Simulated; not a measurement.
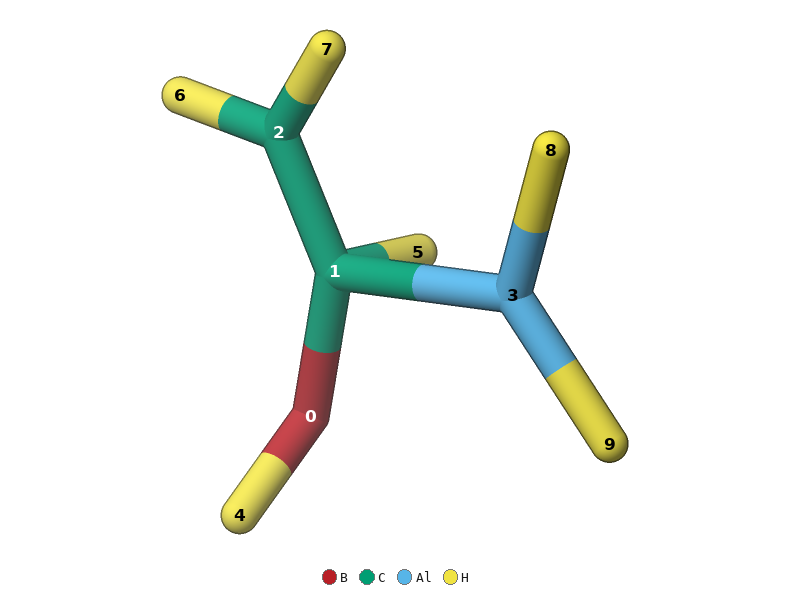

Starting geometry of the run. Atoms are numbered from 0, in the order of the input.

The calculation was set up as follows.

```yaml
crystal:
  periodic: [false, false, false]
  atoms:
    - {symbol: B, position_ang: [-1.408637, 0.367221, -0.724477]}
    - {symbol: C, position_ang: [-0.130385, -0.267404, -0.287940]}
    - {symbol: C, position_ang: [0.650269, -1.329823, -0.506234]}
    - {symbol: Al, position_ang: [0.675616, 0.880575, 1.112201]}
    - {symbol: H, position_ang: [-1.408176, 1.211604, -1.577303]}
    - {symbol: H, position_ang: [-0.706739, -0.612152, 0.532160]}
    - {symbol: H, position_ang: [0.389516, -2.095660, -1.235614]}
    - {symbol: H, position_ang: [1.585488, -1.496209, 0.024708]}
    - {symbol: H, position_ang: [2.057358, 0.339667, 1.665365]}
    - {symbol: H, position_ang: [0.013404, 2.218258, 1.645333]}
basis:
  gaussian: {orbitals: def2-SVP}
hamiltonian: {xc: pbe, dispersion: d4}
relax: {f_tol: 0.03, max_steps: 250}
```

It was started with:

```sh
dft run in.yaml --threads 2 --pin off --events-out ev --progress --plain --max-ram 4352MiB
```

What the program printed (its end):

```
1011 factors; their error is unknown
mean field -9430.82466612 eV, -346.5764140375 hartree, gradient 1.2e-5 eV, S^2 0.000000; 1 other end points of the search recorded, 0 dependent functions left out
the calculation of the forces begins
reference -9430.82470745 eV, -346.5764155563 hartree; 18, 18 occupied and 72, 72 virtual orbitals, 1011 factors
Total energy: -9431.01192508 eV, -346.5832956772 hartree
Atom 0 at    -1.310684     0.172188    -0.477423 Å, force    -0.005540    -0.004475    -0.007657 eV/Å
Atom 1 at     0.026858    -0.442735    -0.241386 Å, force    -0.002117    -0.003991     0.000582 eV/Å
Atom 2 at     0.933166    -1.405004    -0.522955 Å, force    -0.001028     0.012548     0.005488 eV/Å
Atom 3 at     0.793498     0.878454     1.074286 Å, force    -0.004036    -0.007862    -0.011444 eV/Å
Atom 4 at    -1.430150     1.128229    -1.228596 Å, force    -0.004907    -0.000988    -0.000694 eV/Å
Atom 5 at    -2.266219    -0.134638     0.220714 Å, force     0.010360     0.003243    -0.002287 eV/Å
Atom 6 at     0.730646    -2.175102    -1.292019 Å, force    -0.006165     0.007287     0.005307 eV/Å
Atom 7 at     1.914941    -1.483595    -0.021207 Å, force     0.006763    -0.003715     0.003631 eV/Å
Atom 8 at     2.182401     0.387693     1.693465 Å, force     0.003606    -0.000230     0.000938 eV/Å
Atom 9 at     0.143257     2.290587     1.443320 Å, force     0.003063    -0.001817     0.006136 eV/Å
Dipole moment:     0.207396    -0.080497     0.043932 e Å
```

The run behind this (10 atoms in its input) took 37 s of wall time on 2 threads of Arm Neoverse V1. The host was shared with other jobs. The program was a development build.
